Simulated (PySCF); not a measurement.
**NMR shielding calculation, with input and output: C4H7ClSi**

C4H7ClSi, computed with GIAO PBE0/pcSseg-1 NMR shielding, non-relativistic, gas phase (PySCF 2.14.0).

The geometry comes from this level: GFN2-xTB. It belongs to a series of runs on one base structure; here: constitutional isomer. Figures and captions count atoms from 1; the log counts them from 0 in places.

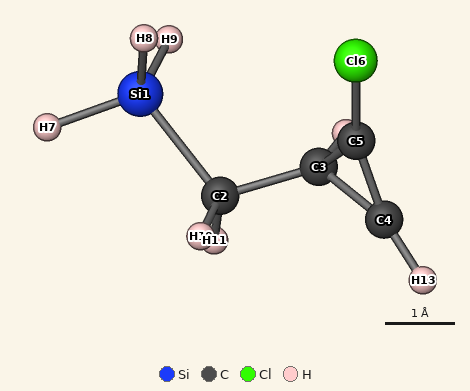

Figure 1. The structure as given in the input (ball-and-stick view, seen at a tilt; atoms are numbered from 1 in the order of the input). Bond lengths as drawn: C–C 1.30 to 1.52 Å, C–Cl 1.68 Å, C–H 1.06 to 1.09 Å, C–Si 1.91 Å and H–Si 1.46 Å.

## The input
```
{"job": {"kind": "nmr", "xc": "PBE0", "basis": "pcSseg-1"}, "charge": 0, "multiplicity": 1}
Si    -1.880879     0.280348     0.505320
C     -0.493622    -0.623009    -0.438525
C      0.737271     0.238956    -0.604400
C      2.131100    -0.363808    -0.561859
C      1.760715     0.325288     0.478570
Cl     2.087098     0.926872     2.012734
H     -3.058666    -0.587169     0.563709
H     -1.424905     0.591317     1.859437
H     -2.216987     1.517130    -0.202454
H     -0.218456    -1.536634     0.091399
H     -0.850150    -0.925859    -1.425529
H      0.570680     1.114362    -1.229290
H      2.852413    -0.957307    -1.066839
```

The first line tells a small driver script what to run in PySCF; the rest is the geometry in Å.

Run on 1 CPU thread, shared host.

Run as:
```bash
OMP_NUM_THREADS=1 python <driver script> task.json out
```

## Log
```
coarse grid: 11936 points
cycle   1  E = -905.6442534625  dE =  7.688e-01  |g| = 3.503e-01  |ddm| = 3.336e+00
cycle   2  E = -905.6269547104  dE =  1.730e-02  |g| = 4.393e-01  |ddm| = 6.889e-01
cycle   3  E = -905.6729872089  dE = -4.603e-02  |g| = 9.860e-02  |ddm| = 4.756e-01
cycle   4  E = -905.6752148788  dE = -2.228e-03  |g| = 3.717e-02  |ddm| = 1.234e-01
cycle   5  E = -905.6755334958  dE = -3.186e-04  |g| = 9.896e-03  |ddm| = 3.806e-02
cycle   6  E = -905.6755568646  dE = -2.337e-05  |g| = 2.199e-03  |ddm| = 1.300e-02
cycle   7  E = -905.6755578746  dE = -1.010e-06  |g| = 6.776e-04  |ddm| = 2.606e-03
final grid: 106112 points
cycle   8  E = -905.7106628349  dE = -2.800e-05  |g| = 5.892e-03  |ddm| = 3.528e-02
cycle   9  E = -905.7106586291  dE =  4.206e-06  |g| = 6.894e-03  |ddm| = 1.436e-02
cycle  10  E = -905.7106712359  dE = -1.261e-05  |g| = 8.671e-04  |ddm| = 8.316e-03
cycle  11  E = -905.7106713857  dE = -1.498e-07  |g| = 1.751e-04  |ddm| = 1.182e-03
cycle  12  E = -905.7106713918  dE = -6.115e-09  |g| = 7.155e-05  |ddm| = 1.999e-04
cycle  13  E = -905.7106713929  dE = -1.102e-09  |g| = 2.606e-05  |ddm| = 8.357e-05
cycle  14  E = -905.7106713931  dE = -1.589e-10  |g| = 7.470e-06  |ddm| = 3.026e-05
```

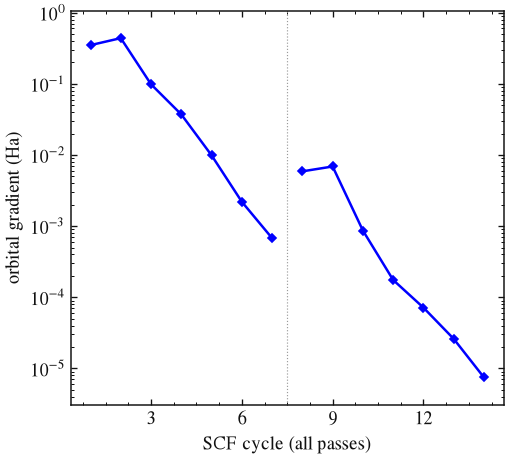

Figure 2. Convergence of the self-consistent field: orbital gradient against the SCF cycle. The dotted line marks the change from a coarse to the final integration grid. The first 7 cycles use a coarse grid, the final grid takes over at cycle 8, and the field converges after 14 cycles in all.

```
converged SCF energy = -905.7106713931

GIAO shielding tensors (ppm)
atom      isotropic    diamagn.    paramagn.     s11        s22        s33       span
  0 Si     424.076     879.191    -455.115    398.603    409.084    464.541     65.937
  1 C      165.993     250.187     -84.194    138.565    164.228    195.185     56.620
  2 C      157.144     241.560     -84.416    113.612    137.888    219.934    106.322
  3 C       68.798     255.342    -186.544    -59.135     93.063    172.466    231.601
  4 C       45.028     254.677    -209.650    -95.096    107.547    122.632    217.728
  5 Cl     765.896    1146.509    -380.613    496.301    881.540    919.847    423.546
  6 H       27.838      28.406      -0.568     24.447     25.348     33.718      9.271
  7 H       27.766      28.963      -1.197     23.600     27.695     32.003      8.403
  8 H       27.837      28.821      -0.985     25.010     25.860     32.639      7.629
  9 H       31.564      30.863       0.701     28.200     30.069     36.424      8.224
 10 H       30.117      30.108       0.009     25.522     28.648     36.183     10.661
 11 H       29.552      29.756      -0.204     23.546     27.911     37.198     13.652
 12 H       24.714      32.786      -8.072     20.831     25.175     28.137      7.306
```

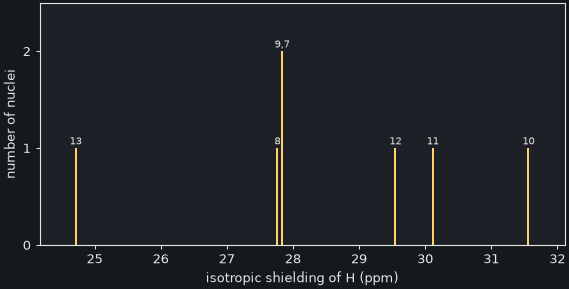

Figure 3. Isotropic shieldings of the hydrogen nuclei in this fixed geometry, labelled by atom number; shielding grows to the right, so chemical shift grows to the left. The least shielded is H13 (24.7 ppm), the most shielded H10 (31.6 ppm).

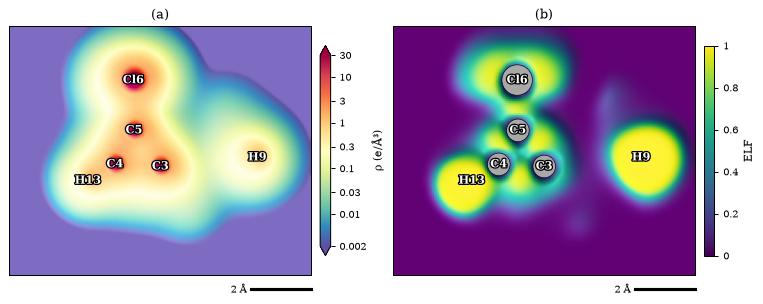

Figure 4. (a) electron density; (b) ELF on the plane of atoms C3, C5 and Cl6. Grey discs, where drawn, cover atomic cores. Atoms in the plane: C, Cl and H. C–C (1.30 Å): ρ at the midpoint is about 2.2 e/Å³; the ELF peaks at about 0.85 between the atoms (a double or triple bond).

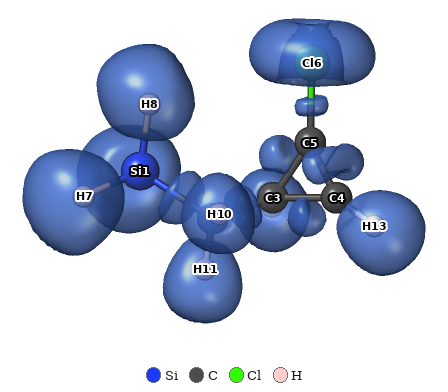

Figure 5. Isosurface of the electron localisation function at 0.8 (blue), seen face on. Only the valence region is drawn (cores and ρ < 0.01 e/Å³ removed). Values along some short contacts: C–C (1.30 Å): the ELF peaks at about 0.85 between the atoms (a multiple bond by its length, whose ELF region spreads away from the axis).

## Summary

```tsv
quantity	value
outcome	converged
total energy	−905.710671 hartree
HOMO	−7.22 eV
LUMO	−0.15 eV
dipole moment	1.37 D
isotropic shielding, Si	424.1 ppm
isotropic shielding, C	45.0 to 166.0 ppm
isotropic shielding, Cl	765.9 ppm
isotropic shielding, H	24.7 to 31.6 ppm
wall time	66 s
peak memory	0.71 GiB
```

Hardware: one thread of Intel Xeon at 2.5 GHz. The machine was shared with other jobs.
